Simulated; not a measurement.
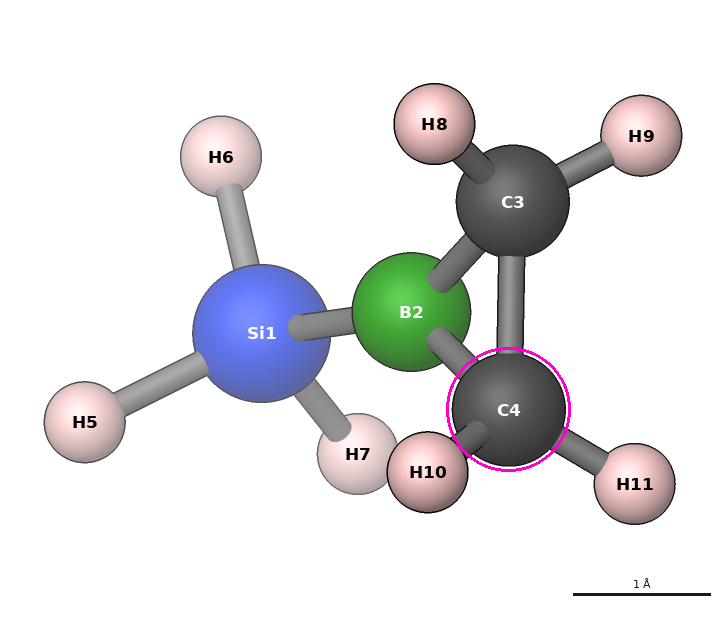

Orthographic view. Distant atoms are faded towards the background colour. The computed geometry is a stationary point of PBE0-D4/def2-TZVP, a saddle point of order 1.

Question: Which atoms are bonded to the circled atom?

Answer: The circled atom is C4; it is bonded to B2, C3, H10, H11.

Question: What is the shortest path along bonds from the circled atom to H7?

Answer: C4–B2–Si1–H7, 3 bonds; through space the two are 3.95 Å apart.

Question: Of B2 and C3, which is nearer the viewer?

Answer: C3; the bond to B2 points away from the viewer, so it looks shorter than its 1.53 Å.

Run time: the PBE0-D4/def2-TZVP relaxation behind this (11 atoms in its input) took 34 s of wall time on 2 threads of Arm Neoverse V1. The host was shared with other jobs. The program was a development build.
